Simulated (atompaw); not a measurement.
# Pseudopotential generation, with input and output: W

System: tungsten (W, Z = 74), core [Kr] 4d10 4f14, reference valence 5s2 5p6 5d4 6s1 6p1, valence charge 14.
Method: PAW (atompaw) potential, PBE, scalar-relativistic, made with atompaw 4.2.0.5.

**The input**
```
W 74
GGA-PBE scalarrelativistic loggrid 2001 logderivrange -8 5 326
6 6 5 4 0 0
6 0 1
6 1 1
5 2 4
0 0 0
c
c
c
c
v
v
c
c
c
v
v
c
c
v
c
2
2.35 2.25 2.10 1.70
n
n
y
2.3
n
custom polynom vanderbiltortho besselshape
3 0 vpsmatchnc
1.85
1.75
2.10
2.35
2.35
2.35
```

The lines that ask for output files, and the closing END, are left off the end of the input.

Launched with:
```bash
atompaw < W.input > W.log
```

**Log**
```
 Completed calculations for W (AE)

 Exchange-correlation type: GGA, Perdew-Burke-Ernzerhof

 Radial integration grid is logarithmic
 r0 =   9.2376146E-05 h =   6.8358348E-03   n =      2001 rmax =   8.0000000E+01

 Scalar relativistic calculation

 AEatom converged in  35 iterations
   nz     =  74.00
   delta  =       9.700784049961E-15

 All Electron Orbital energies:
  n  l      occupancy      energy
  1  0      2.0000000E+00 -5.1081522E+03
  2  0      2.0000000E+00 -8.8174216E+02
  3  0      2.0000000E+00 -2.0316210E+02
  4  0      2.0000000E+00 -4.2005967E+01
  5  0      2.0000000E+00 -5.9298946E+00
  6  0      1.0000000E+00 -4.9666590E-01
  2  1      6.0000000E+00 -7.7105448E+02
  3  1      6.0000000E+00 -1.7038915E+02
  4  1      6.0000000E+00 -3.1258030E+01
  5  1      6.0000000E+00 -3.2937229E+00
  6  1      1.0000000E+00 -1.5553699E-01
  3  2      1.0000000E+01 -1.3272222E+02
  4  2      1.0000000E+01 -1.7641954E+01
  5  2      4.0000000E+00 -4.3352612E-01
  4  3      1.4000000E+01 -2.5582569E+00

 Total energy
   Total                    :   -32284.69710682109871

 ---
 Completed calculations for W (SC)

 Exchange-correlation type: GGA, Perdew-Burke-Ernzerhof

 Radial integration grid is logarithmic
 r0 =   9.2376146E-05 h =   6.8358348E-03   n =      2001 rmax =   8.0000000E+01

 Scalar relativistic calculation

 SCatom converged in   4 iterations
   nz     =  74.00
   delta  =       3.535744240693E-14

 Valence Electron Orbital energies:
  n  l      occupancy      energy
   5  0      2.0000000E+00 -5.9298946E+00
   6  0      1.0000000E+00 -4.9666590E-01
   5  1      6.0000000E+00 -3.2937229E+00
   6  1      1.0000000E+00 -1.5553698E-01
   5  2      4.0000000E+00 -4.3352612E-01

 Total energy
   Total                    :   -32284.69710682499863
   Valence                  :     -759.07857310603458

 PAW parameters:
       lmax =            2
         rc =    2.3506637718927288
        irc =         1485
   rc_shape =    2.2561979879152894
    rc_vloc =    2.1071152793133718
    rc_core =    1.7047161562910729
   Vloc: VPS match (norm-conservation) with l= 3;e=   0.0000E+00
   Projector type: polynomial pseudization + Vanderbilt ortho.
   Bessel compensation charge shape zeroed at   2.2562E+00

 Number of basis functions     6
 No.   n  nodes  l      Energy         Cp coeff         Occ
  1    5    4    0   -0.5929895E+01 -0.9705918E+00  0.2000000E+01
  2    6    5    0   -0.4966659E+00 -0.6356369E+01  0.1000000E+01
  3    5    3    1   -0.3293723E+01  0.6416386E+00  0.6000000E+01
  4    6    4    1   -0.1555370E+00  0.2276499E+02  0.1000000E+01
  5    5    2    2   -0.4335261E+00  0.1582856E+01  0.4000000E+01
  6  999    3    2    0.2300000E+01 -0.1281208E+01  0.0000000E+00

 Eigenvalues of overlap operator (in the basis of projectors):
    1        5.69106298E-01
    2        1.09210202E+00
    3        2.14102924E+00
    4        2.08290347E+01
    5        3.69445698E+02
    6        3.44625572E+03

 Orbital leakage outside PAW augmentation regions
   orb  is_core?  %out_of_sphere
   1 0    T           0.00
   2 0    T           0.00
   3 0    T           0.00
   4 0    T           0.00
   5 0    F           0.33
   6 0    F          74.87
   2 1    T           0.00
   3 1    T           0.00
   4 1    T           0.00
   5 1    F           1.96
   6 1    F          93.59
   3 2    T          -0.00
   4 2    T           0.00
   5 2    F          28.74
   4 3    T           0.08

 Summary of PAW energies
   Total valence energy     :   -759.07857099930766
   Smooth energy            :    -19.66955679290862
   One center               :   -739.40901420639909
   Smooth kinetic           :     30.40989276155119
   Vloc energy              :    -49.22877517387561
   Smooth exch-corr         :    -14.15816915240481
   One-center xc            :   -631.08522641665513
```

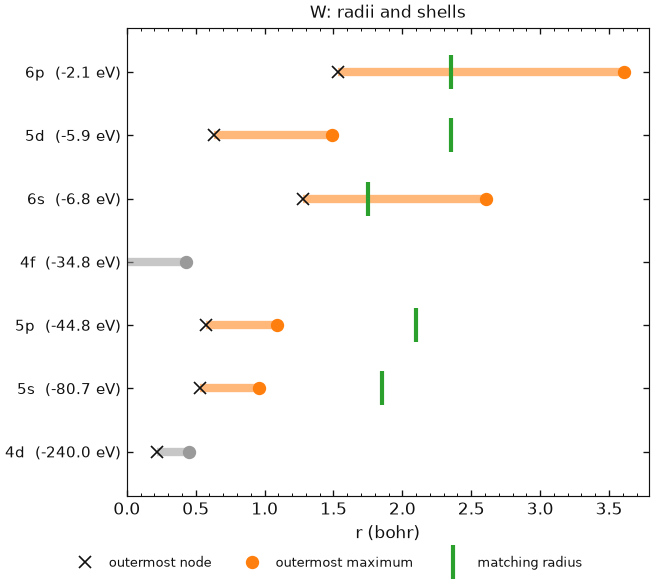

**Figure 1.** Outer shells of the all-electron reference atom: each bar runs from the outermost node (or the nucleus) to the outermost maximum of u(r); the tick is the radius chosen for the pseudo-wave. Shells without a tick have no pseudo-wave of their own. Levels, nodes and maxima are from ld1.x, scalar-relativistic.

- Radii against the shells: 5s: 1.85 bohr, outside the maximum; 5p: 2.10 bohr, outside the maximum; 6s: 1.75 bohr, between node and maximum; 5d: 2.35 bohr, outside the maximum; 6p: 2.35 bohr, between node and maximum.

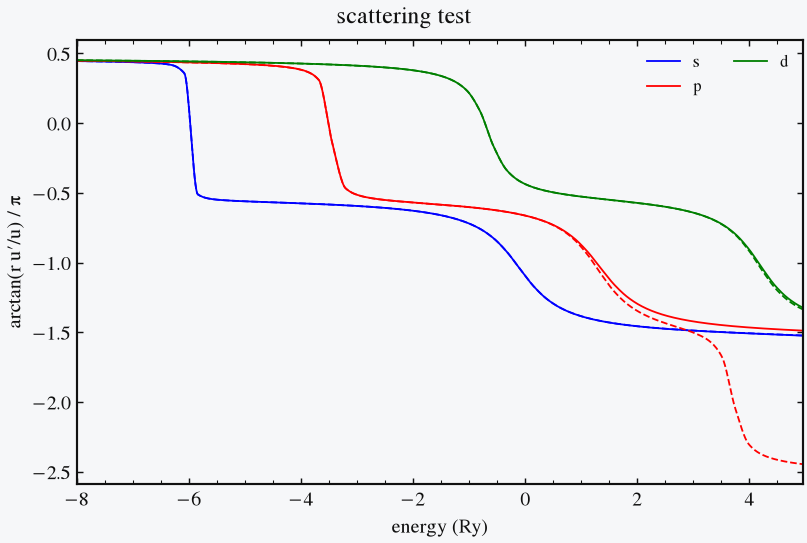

**Figure 2.** Unwrapped phase arctan(r u′/u) in units of π against energy, all-electron (solid) and pseudo (dashed); the pseudo phase is matched to the all-electron one at the reference energy. Here u = r R(r). A near-vertical step is a level narrower than the spacing of the points behind the curves.

- Ghost states: Going away from the reference energies, the phases part by more than π/2 in: p at about 3.7 Ry (above its reference energy, pseudo phase lower). Such a step is either a state that only one of the two atoms has or an ordinary level shifted in energy. The separate test gives: ghost state below the valence levels: s at -160.8 eV. The bound ghosts lie below the range of the plot.
- Range over which the phases agree within 0.05 rad: s: over the whole range drawn; p: up to about 1.0 Ry; d: up to about 4.2 Ry.
- First channel to depart above its reference energy: the p channel: its phase error passes 0.05 rad 1.2 Ry above its reference energy, against 4.6 Ry for d.

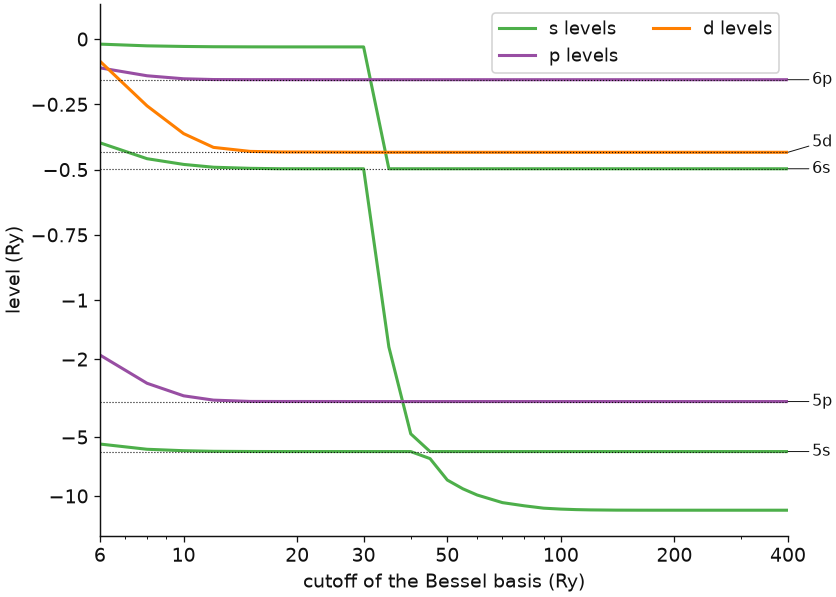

**Figure 3.** The pseudo-atom Hamiltonian at the reference potential is diagonalised in spherical Bessel functions (20 bohr box) up to the cutoff. Curves: the lowest levels of each channel that holds a bound state. Dotted lines: the all-electron valence levels.

- Ghost states: ghost state below the valence levels: s at -160.8 eV. A ghost is a state of the pseudo-atom that lies below a valence level of its channel, or is bound in a channel without one, and matches no all-electron valence level; bound levels above the valence ones can be real empty states. In Ry: s -11.82.
- All-electron valence levels: 5s: -5.9 Ry; 6s: -0.50 Ry; 5p: -3.3 Ry; 6p: -0.16 Ry; 5d: -0.43 Ry.
- Onset of the ghost: the lowest s curve lies clearly below the lowest valence level of its channel from about 45 Ry on and ends at -11.82 Ry. A test at a low cutoff would miss it.

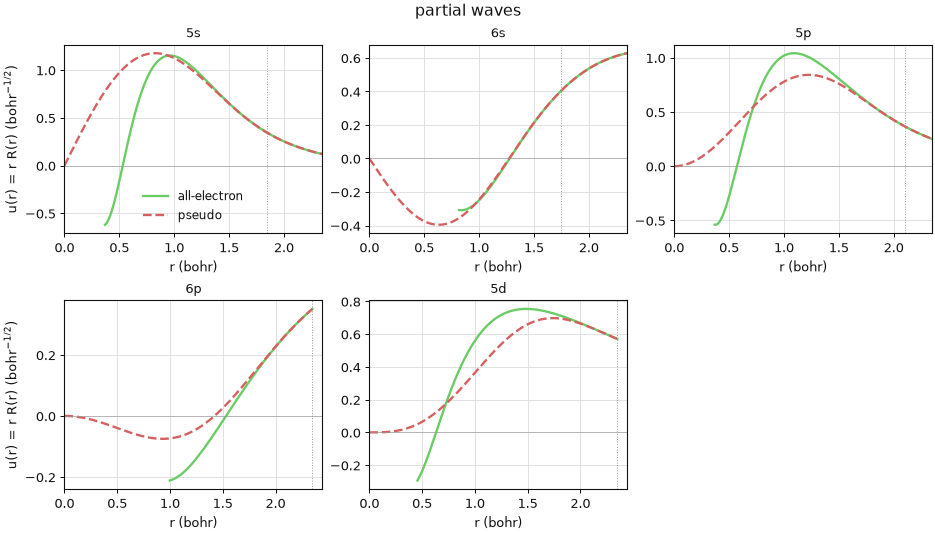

**Figure 4.** Pseudo-waves (dashed) against the all-electron radial functions (solid). Dotted lines mark the matching radii. The innermost oscillations of some all-electron curves aren't drawn. Pseudo-waves: 5s has no node; 6s has a node at about 1.3 bohr; 5p has no node; 6p has a node at about 1.4 bohr; 5d has no node. A node in 6s and 6p is allowed, since a lower shell of the same l is also in the valence.

**Summary**

- outcome: generated, with a ghost state
- cutoffs needed: 25 Ry and 35 Ry (the cutoffs, on a coarse ladder, from which the occupation-weighted sum of valence levels, in a spherical-Bessel basis at the reference potential, stays within 10 and 1 mRy of its value at 400 Ry); ghost states and empty shells don't enter this sum
- ghost test: ghost state below the valence levels: s at -160.8 eV (spherical-Bessel basis up to 400 Ry, 20 bohr box)
- lowest eigenvalue of the overlap operator S in a Bessel basis (separate test): 0.38 (s channel)
- overlap eigenvalues printed by atompaw (projector basis): 0.569, 1.09, 2.14, 20.8, 369, 3.45e+03
- share of each valence orbital outside the PAW sphere: 5s 0 %, 6s 75 %, 5p 2 %, 6p 94 %, 5d 29 %
- range over which the phases arctan(r u′/u) at the test radius agree within 0.05 rad (a looser test near the poles than one of phase shifts): s: over the whole range computed; p: up to about 1.0 Ry; d: up to about 4.2 Ry
- valence energy, all-electron and PAW: −759.0786 and −759.0786 Ry
- hardware: 1 CPU thread, shared host
- wall time: 14 s

**Notes**

The potential has a bound ghost state, so it can't be used as it stands.
